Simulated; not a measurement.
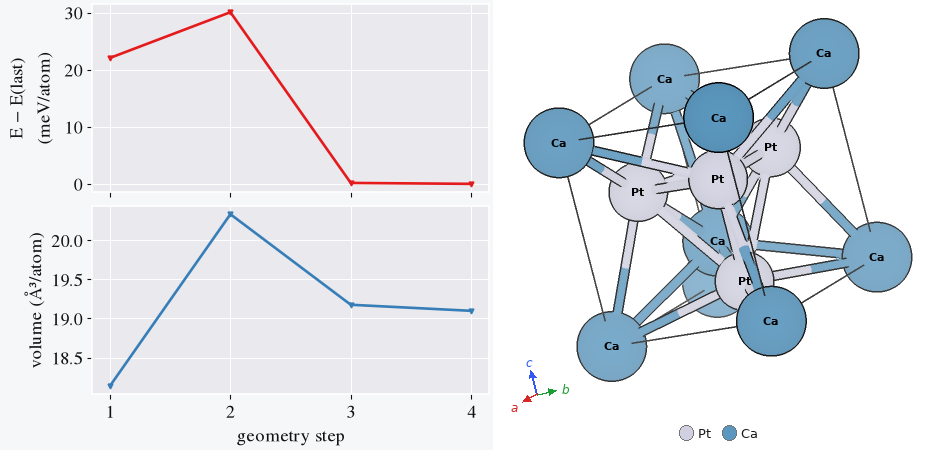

Beside the plot: the structure at the start.

History of a geometry optimisation. Atoms and cell relax. A closing SCF on a freshly chosen basis isn't drawn.

```
crystal:
  lattice:
    - [0.0, 3.789385, 3.789385]
    - [3.789385, 0.0, 3.789385]
    - [3.789385, 3.789385, 0.0]
  atoms:
    - { symbol: Pt, position: [0.625, 0.625, 0.625] }
    - { symbol: Pt, position: [0.125, 0.625, 0.625] }
    - { symbol: Pt, position: [0.625, 0.625, 0.125] }
    - { symbol: Pt, position: [0.625, 0.125, 0.625] }
    - { symbol: Ca, position: [0.0, 0.0, 0.0] }
    - { symbol: Ca, position: [0.25, 0.25, 0.25] }
  symmetry: { tolerance: 0.0003 }
kpoints:
  mp_grid: { grid: [4, 4, 4], shift: [0, 0, 0] }
magnetization:
  spin_polarized: false
scf:
  occupations: { method: fermi_dirac }
hamiltonian:
  pseudopotentials: { kind: paw }
  xc: pbe
basis:
  ecutwfc: 420
output:
  forces: true
  stress: true
  eigenvalues: true
relax:
  max_steps: 40
  cell: {}
```

Command:
```bash
dft run input.yaml --threads 1 --pin off --max-ram 2560MiB --backend cpu --events-out ev --progress --plain --runs-dir out
```

**How did the optimisation end?**

The optimisation met its thresholds at geometry 4, counting the start as the first. The energy fell by about 22 meV/atom from the first step to the last. Step 2 went uphill and was rejected by the line search. All forces vanish by symmetry, so only the cell moves.

**Was the starting cell too large or too small?**

The volume grows from 18.1 to 19.1 Å³ per atom (+5 %), overshooting to 20.3 at step 2. The start was compressed.

The calculation behind this (6 atoms in its input) took 16 s of wall time on one thread of Arm Neoverse V1. The host was shared, and the program was a development build.
